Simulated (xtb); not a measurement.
**GFN1-xTB run of C2H5BrSi2 (SMILES C#C[SiH]([SiH3])Br)**

Aim: the vertical singlet–triplet gap of C2H5BrSi2 at GFN1-xTB, from 2 runs. 

The results are computed with xtb 6.7.1.

15 further runs of the same task are left out: 15 set aside as unsound or not needed.

## 1. Starting point

C2H5BrSi2 has 10 atoms, charge 0, and is taken as a singlet. SMILES: `C#C[SiH]([SiH3])Br`. The coordinates come from a GFN2-xTB relaxation.

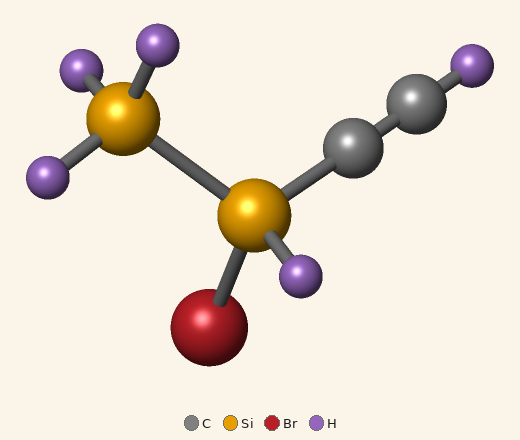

The structure, seen from a chosen angle (carbon grey, silicon amber, bromine red, hydrogen purple).

## 2. Energy and gradient at GFN1-xTB

File coord:

```
$coord
     -2.883192942864      3.769682365187      2.275816069148  c
     -1.576711889343      2.604439442220      0.826547309650  c
      0.377038156385      0.762164340584     -1.407373531315  si
      1.794238263548     -3.038509533047      0.222420764868  si
     -2.248055992377      0.089213970344     -4.709518756009  br
     -4.031069282745      4.793044650717      3.537302743642  h
      2.197449126760      2.540831260866     -2.497027409297  h
      3.295380005167     -4.390835342352     -1.664848715795  h
     -0.314828372363     -4.643548416998      1.004635099635  h
      3.389752927831     -2.486482737521      2.412065322734  h
$end
```

Launch:

```bash
$ xtb coord --grad --gfn1 --parallel 1 > coord.out 2> xtb.err
```

Output:

```text
* xtb version 6.7.1
[...]
[WARNING] Please study the warnings concerning your input carefully
-1- prog_main_parseArguments: The use of '--gfn1' is discouraged, please use '--gfn 1' next time
########################################################################
[...]
          :  # basis functions                  48          :
[...]
          :  # electrons                        28          :
[...]
          :  Hamiltonian                  GFN1-xTB          :
[...]
          :  net charge                          0          :
          :  unpaired electrons                  0          :
[...]
   *** convergence criteria satisfied after 12 iterations ***
[...]
         ::                     SUMMARY                     ::
         :::::::::::::::::::::::::::::::::::::::::::::::::::::
         :: total energy             -14.496185233843 Eh    ::
         :: gradient norm              0.030985481505 Eh/a0 ::
         :: HOMO-LUMO gap              4.022645053777 eV    ::
         ::.................................................::
         :: SCC energy               -14.696506333828 Eh    ::
         :: -> electrostatic           0.007054925129 Eh    ::
         :: repulsion energy           0.204814193816 Eh    ::
         :: dispersion energy         -0.004493093831 Eh    ::
         :: halogen bond corr.         0.000000000000 Eh    ::
         :: add. restraining           0.000000000000 Eh    ::
         :: total charge              -0.000000000000 e     ::
         :::::::::::::::::::::::::::::::::::::::::::::::::::::
[...]
        14        2.0000           -0.4150816             -11.2949 (HOMO)
        15                         -0.2672521              -7.2723 (LUMO)
[...]
     #   Z sym  total        # sym  WBO       # sym  WBO       # sym  WBO
 ---------------------------------------------------------------------------
     1   6 c    3.982 --     2 c    2.812     6 h    0.979     3 si   0.144
     2   6 c    3.939 --     1 c    2.812     3 si   1.040
     3  14 si   4.529 --     5 br   1.331     2 c    1.040     4 si   0.982
                             7 h    0.900     1 c    0.144
     4  14 si   3.922 --     3 si   0.982    10 h    0.919     8 h    0.915
                             9 h    0.914
     5  35 br   1.461 --     3 si   1.331
     6   1 h    0.993 --     1 c    0.979
     7   1 h    0.992 --     3 si   0.900
     8   1 h    0.987 --     4 si   0.915
     9   1 h    0.989 --     4 si   0.914
    10   1 h    0.988 --     4 si   0.919
 ---------------------------------------------------------------------------
[...]
          | TOTAL ENERGY              -14.496185233843 Eh   |
          | GRADIENT NORM               0.030985481505 Eh/α |
          | HOMO-LUMO GAP               4.022645053777 eV   |
           -------------------------------------------------
[...]
```

Standard error:

```text
normal termination of xtb
```

Wall time 0.029 s (1 thread of Intel Xeon 6975P-C (Granite Rapids), shared host).

## 3. The triplet at the same level

coord is that of step 2.

Launch:

```bash
$ xtb coord --chrg 0 --uhf 2 --json --gfn 1 --grad > out.txt 2> xtb.err
```

Output:

```text
* xtb version 6.7.1
[...]
          :  # basis functions                  48          :
[...]
          :  # electrons                        28          :
[...]
          :  Hamiltonian                  GFN1-xTB          :
[...]
          :  net charge                          0          :
          :  unpaired electrons                  2          :
[...]
   *** convergence criteria satisfied after 15 iterations ***
[...]
         ::                     SUMMARY                     ::
         :::::::::::::::::::::::::::::::::::::::::::::::::::::
         :: total energy             -14.344959295220 Eh    ::
         :: gradient norm              0.096368415387 Eh/a0 ::
         :: HOMO-LUMO gap              0.140934971953 eV    ::
         ::.................................................::
         :: SCC energy               -14.545280395204 Eh    ::
         :: -> electrostatic           0.005156839302 Eh    ::
         :: repulsion energy           0.204814193816 Eh    ::
         :: dispersion energy         -0.004493093831 Eh    ::
         :: halogen bond corr.         0.000000000000 Eh    ::
         :: add. restraining           0.000000000000 Eh    ::
         :: total charge               0.000000000826 e     ::
         :::::::::::::::::::::::::::::::::::::::::::::::::::::
[...]
        15        0.9385           -0.2533125              -6.8930 (HOMO)
        16        0.0615           -0.2481332              -6.7520 (LUMO)
[...]
     #   Z sym  total        # sym  WBO       # sym  WBO       # sym  WBO
 ---------------------------------------------------------------------------
     1   6 c    3.909 --     2 c    2.601     6 h    0.979     3 si   0.192
     2   6 c    3.936 --     1 c    2.601     3 si   1.147
     3  14 si   4.501 --     5 br   1.288     2 c    1.147     4 si   0.912
                             7 h    0.858     1 c    0.192
     4  14 si   3.949 --     3 si   0.912     9 h    0.903     8 h    0.901
                            10 h    0.893     5 br   0.115
     5  35 br   1.545 --     3 si   1.288     4 si   0.115
     6   1 h    0.993 --     1 c    0.979
     7   1 h    0.989 --     3 si   0.858
     8   1 h    0.987 --     4 si   0.901
     9   1 h    0.989 --     4 si   0.903
    10   1 h    0.991 --     4 si   0.893
 ---------------------------------------------------------------------------
[...]
          | TOTAL ENERGY              -14.344959295220 Eh   |
          | GRADIENT NORM               0.096368415387 Eh/α |
          | HOMO-LUMO GAP               0.140934971953 eV   |
           -------------------------------------------------
[...]
```

Standard error:

```text
normal termination of xtb
```

Wall time 0.033 s (1 thread of Intel Xeon 6975P-C (Granite Rapids), shared host).

## 4. What came out

At GFN1-xTB:

| quantity | value |
| --- | --- |
| singlet: total energy | -14.49619 Eh |
| singlet: dipole moment | 1.98 D |
| singlet: HOMO energy | -11.29 eV |
| singlet: LUMO energy | -7.27 eV |
| singlet: HOMO–LUMO gap | 4.02 eV |
| singlet: dispersion energy | -11.80 kJ/mol |
| singlet: largest force on an atom | 1.011 eV/Å |
| triplet: total energy | -14.34496 Eh |
| triplet: dipole moment | 3.16 D |
| triplet: HOMO energy (partly filled) | -6.89 eV |
| triplet: LUMO energy | -6.75 eV |
| triplet: dispersion energy | -11.80 kJ/mol |
| triplet: largest force on an atom | 3.618 eV/Å |
| vertical energy of the triplet above the singlet | 4.115 eV |

In words: The method runs without spin polarisation, so open shells lack the exchange term that lowers high spin: such gaps come out too high and can have the wrong sign. The largest force (singlet) is 1.01 eV/Å: the shape isn't a stationary point for this species at this level. At this shape the triplet lies 4.12 eV (397 kJ/mol) above the singlet. Mulliken charges (singlet) run from -0.10 on C2 to +0.21 on Si3.
